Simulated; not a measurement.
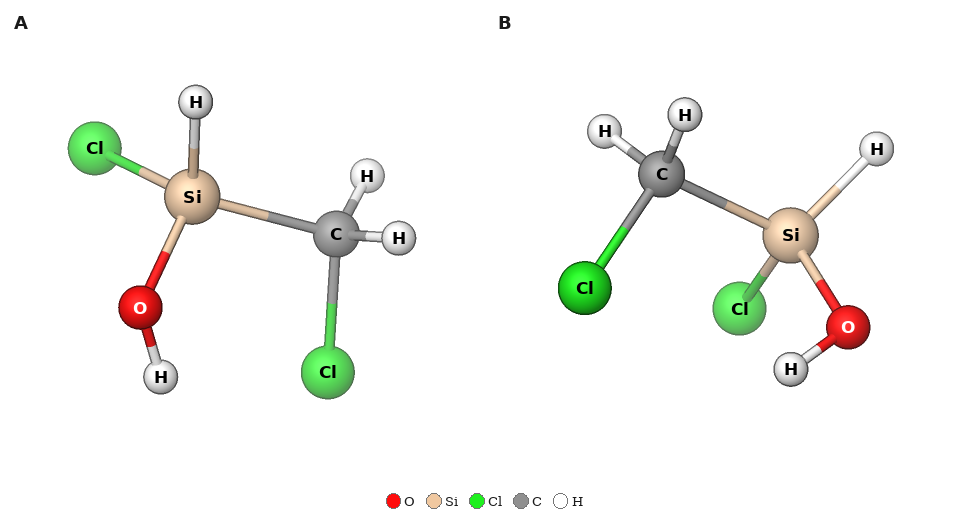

Distant atoms are faded towards the background colour. The computed structure is the end point of a PBE-D4/def2-SVP optimisation. No frequency run is at hand to confirm it as a minimum.

> How are A and B related: the same structure turned, mirror images, conformers, diastereomers or constitutional isomers?

They are enantiomers, mirror images that no rotation superimposes: A is O[Si@H](Cl)CCl (R), B is O[Si@@H](Cl)CCl (S). Their energies are equal.

Time and hardware: the calculation behind this (9 atoms in its input) took 20 s (wall time) on 4 threads of Arm Neoverse N1. The host was shared, and the program was a development build.
